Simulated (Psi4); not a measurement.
**CH5GaN2 (SMILES N=[C](N)[GaH2]): MP2/def2-SVPD (density fitting, density fitting for correlation, sweep point 3)**

We compute the energy of CH5GaN2. 

Program for the calculation: Psi4 1.11.

## Step 1: Starting point

CH5GaN2 has 9 atoms, charge 0, and is taken as a singlet. As SMILES, `N=[C](N)[GaH2]`. The shape is that of a PBE0-D4/def2-TZVP optimisation.

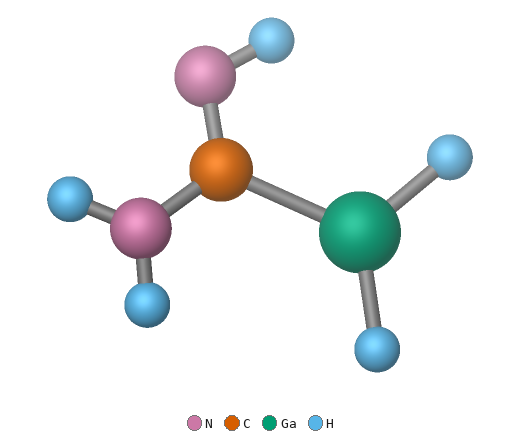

Viewed from a chosen angle; nitrogen pink, carbon orange, gallium teal, hydrogen blue.

## Step 2: A single-point energy at MP2/def2-SVPD (density fitting, density fitting for correlation, sweep point 3)

File input.dat:

```
memory 1.6 GB

molecule system {
  0 1
  N     -0.235900     0.505800    -1.598300
  C      0.147300     0.250700    -0.403900
  N      1.293000     0.827100     0.065600
  Ga    -0.835500    -1.007100     0.790500
  H     -1.068100    -0.023100    -1.839200
  H      1.474700     0.850900     1.051500
  H      1.707400     1.555900    -0.497300
  H     -2.048700    -1.751300     0.133000
  H     -0.434100    -1.209000     2.298100
  units angstrom
  symmetry c1
}

set {
  basis def2-SVPD
  scf_type df
  num_frozen_docc 12
  scf_initial_accelerator none
}

energy_value, wavefunction = energy('mp2', return_wfn=True)
print_variables()
```

The run is started by

```console
$ psi4 input.dat output.dat -n 1
```

output.dat:

```text
Psi4 1.11 release

   => Loading Basis Set <=

    Name: DEF2-SVPD
    Role: ORBITAL
    Keyword: BASIS

         ---------------------------------------------------------
                                   SCF
                              RHF Reference
                        1 Threads,   1525 MiB Core
         ---------------------------------------------------------

  ==> Geometry <==

    Molecular point group: c1
    Full point group: C1

    Geometry (in Angstrom), charge = 0, multiplicity = 1:

[... 97 lines left out ...]
   @DF-RHF iter   3: -2072.53445714091868   -1.33663e+00   7.26149e-04 DIIS
[... 5 lines left out ...]
   @DF-RHF iter   9: -2072.54323910979065   -6.96172e-07   1.39206e-06 DIIS
[... 5 lines left out ...]
  Energy and wave function converged.
[... 36 lines left out ...]
    Total Energy =                      -2072.5432391818112592
[... 62 lines left out ...]
	 Same-Spin Energy          =      -0.1930991265974171 [Eh]
[... 10 lines left out ...]
	 SCS Correlation Energy    =      -0.6864420366710570 [Eh]
[... 31 lines left out ...]
  "SCS-MP2 TOTAL ENERGY"                 =>   -2073.229681218482
[... 2 lines left out ...]
  Array Variable Map:
  ----------------------------------------------------------------------------
  "CURRENT DIPOLE"                       =>       0.075984845216 ... 1.069766428522 1 by 3
  "SCF DIPOLE"                           =>       0.075984845216 ... 1.069766428522 1 by 3
  "SCF TOTAL ENERGIES"                   =>   -2067.825189853069 ... -2072.543239181811 1 by 15

    Psi4 run time: 0:00:01.81
```

It took 2.6 s on 1 thread of Intel Xeon 6975P-C (Granite Rapids), shared host; peak memory 0.29 GiB.

## Step 3: Results

At MP2/def2-SVPD (density fitting, density fitting for correlation, sweep point 3), 12 core orbitals frozen:

| quantity | value |
| --- | --- |
| total energy | -2073.25473 Eh |
| HOMO energy (Hartree–Fock orbitals) | -9.83 eV |
| LUMO energy (Hartree–Fock orbitals) | 0.76 eV |
| HOMO–LUMO gap (Hartree–Fock orbitals) | 10.60 eV |
| correlation energy (12 core orbitals frozen) | -711.5 mEh |
